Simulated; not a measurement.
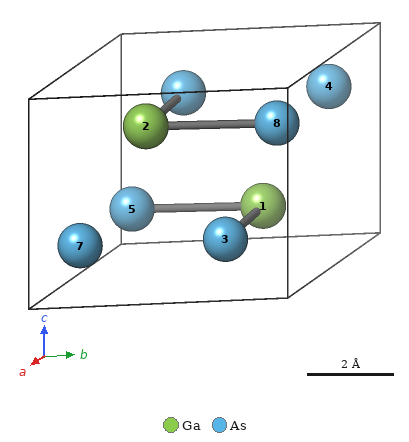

*The structure (ball-and-stick view of the cell of the calculation, seen slightly off an axis; atoms are numbered from 1 in the order of the input).*

**Run report: GaAs3, single-point calculation**

GaAs3 (P6₃/mmc, 8 atoms in the cell), computed with DFT, revPBE, paw_fr, spin-orbit coupling.

The structure was made by swapping elements on the sites of another compound; it need not be a known phase. The run did not end well. Figures and captions count atoms from 1; the log counts them from 0 in places.

Input file:
```yaml
crystal:
  lattice:
    - [6.136848045, 0.0, 0.0]
    - [-3.0684240225, 5.3146663061, 0.0]
    - [0.0, 0.0, 5.0910619358]
  atoms:
    - { symbol: Ga, position: [0.3333333333, 0.6666666667, 0.25] }
    - { symbol: Ga, position: [0.6666666667, 0.3333333333, 0.75] }
    - { symbol: As, position: [0.8536497952, 0.7072995905, 0.25] }
    - { symbol: As, position: [0.1463502048, 0.8536497952, 0.75] }
    - { symbol: As, position: [0.2927004095, 0.1463502048, 0.25] }
    - { symbol: As, position: [0.1463502048, 0.2927004095, 0.75] }
    - { symbol: As, position: [0.8536497952, 0.1463502048, 0.25] }
    - { symbol: As, position: [0.7072995905, 0.8536497952, 0.75] }
basis:
  ecutwfc: 420
  precision: f64
kpoints:
  mp_grid: { grid: [6, 6, 8] }
hamiltonian:
  xc: revpbe
  pseudopotentials: { kind: paw_fr }
scf:
  occupations: { method: gaussian, width: 0.1 }
  eigensolver: { kind: davidson }
output:
  forces: true
  eigenvalues: true
  stress: true
magnetization:
  noncollinear: true
  spin_orbit: true
```

Machine: 1 thread of Arm Neoverse V2, 24 GiB of memory available, shared host.

Launch command:
```bash
dft run input.yaml --threads 1 --pin off --max-ram 2560MiB --backend cpu --events-out ev --progress --plain --runs-dir out
```

The program's output:
```
Engine: dft, aarch64-unknown-linux-gnu
Pseudopotentials: kind: paw_fr
Pseudopotential: Ga, paw_fr, valence charge 13, recommended cutoff 420 eV (normal), Ga.paw#standard-fr
Pseudopotential: As, paw_fr, valence charge 15, recommended cutoff 420 eV (normal), As.paw#standard-fr
Functional definition: revPBE
  parameter kappa = 1.245
  parameter beta = 0.06672455060314922
  exchange = pbe_x(kappa = kappa, mu = beta*pi^2/3)
  correlation = pbe_c(beta = beta)
non-collinear run that drives no moment, with spin-orbit: no starting moment large enough to seed its density (crystal.atoms[].spin), no starting occupations that ask for one, no magnetisation constraint and no magnetic field, so the semilocal B_xc is pinned to zero
Crystal: 8 atoms, lattice volume = 166.047 Å³
Basis set: ecut = 420 eV, 3263 PW (Γ), exchange–correlation on 90×90×72 points (8 copies of the dense FFT grid, shifted against one another)
Bands: 140, of which v1, the nominal top of the filled ones, is band 116 counted from 1 (115 counted from 0)
Symmetry: 24 space group operations + 24 with time reversal
Magnetic group: BNS 194.264 (UNI 1494), of the structure as read, at distance tolerance 5.5e-5 Å
k-points: 35 of 288
Projection manifold: j_resolved (fully-relativistic pseudo-atomic orbitals)
Non-local potential: Ga, projectors of the file, l = 0: 2, l = 1: 4, l = 2: 6, l = 3: 2
Non-local potential: As, projectors of the file, l = 0: 2, l = 1: 4, l = 2: 6, l = 3: 2
PAW form: soft (Blöchl's): semilocal exchange-correlation on the pseudo side does not see the compensation charge
PAW frozen core: Ga, regenerated for the run's functional, and the local potential with it (the file was generated under x = pbe(κ = 0.804, μ = 0.2195149727645171), c = pbe(β = 0.06672455060314922))
PAW frozen core: As, regenerated for the run's functional, and the local potential with it (the file was generated under x = pbe(κ = 0.804, μ = 0.2195149727645171), c = pbe(β = 0.06672455060314922))
PAW one-centre angular grid: Ga, 590 points (default); XC on 64 Gauss nodes
PAW one-centre angular grid: As, 590 points (default); XC on 64 Gauss nodes
Initial density: superposition of atomic densities (chi_scale 0.1, normalization cell, long waves kept (reshape's long-wave potential 0.03 eV rms))
Initial wavefunctions: pseudopotential atomic-orbital guess
Functional: x = revpbe(κ = 1.245, μ = 0.2195149727645171), c = pbe(β = 0.06672455060314922)
SCF iter   1: F=—  HF=-36734.523702 eV  |F-HF|=—  |Δ(HF+E_count)|=         —  Δρ=2.49e-2  dr2=1.67e0  dr2_m=0.00e0 (ungated)  ethr=1.00e-1  |M|=0.00e0 ∫|m|=0.00e0 μB  |m|>n=0.0e0 m-floor=0.0e0 τ_xc=0.0e0  β_m=0.30  ⟨swp⟩=4.1  Hψ=16303  notcnv=0
preconditioner: auto → Kerker (q_TF=auto, 2.570 Å⁻¹)  [metal: Δε(μ)=0.062 eV  Ē_g=12.243 eV  σ=0.100 eV  W_gap=0.33  n_scr=46 (ndim 8)  ℏωp=21.6 eV  f_vac=0.000  D(μ)=3.49/eV (n_scr^D=20)]
spin=Noncollinear: Kerker preconditioning applied to the charge; magnetization (m_x, m_y, m_z) channels mix plain (no charge-response kernel on spin).
SCF iter   2: F=—  HF=-36734.499836 eV  |F-HF|=—  |Δ(HF+E_count)|=   2.39e-2  Δρ=1.79e-2  dr2=9.51e-1  dr2_m=0.00e0 (ungated)  ethr=1.44e-3  |M|=0.00e0 ∫|m|=0.00e0 μB  |m|>n=0.0e0 m-floor=0.0e0 τ_xc=0.0e0  β_m=0.60  ⟨swp⟩=4.8  Hψ=12406  notcnv=0  defer=14
```

What the run reported:

- outcome: stopped at the time limit
- space group (tolerance 0.01 Å): P6₃/mmc (194)
- wall time: 1.9 min
- peak memory: 1.2 GiB

Diagnosis:

Settings chosen away from the usual ones: hamiltonian.pseudopotentials set to {"kind": "paw_fr"}; magnetization set to {"noncollinear": true, "spin_orbit": true}; hamiltonian.xc set to revpbe (from pbe); scf.eigensolver.kind set to davidson; basis.precision set to f64. The run was cut off by its time limit, so the output is incomplete.
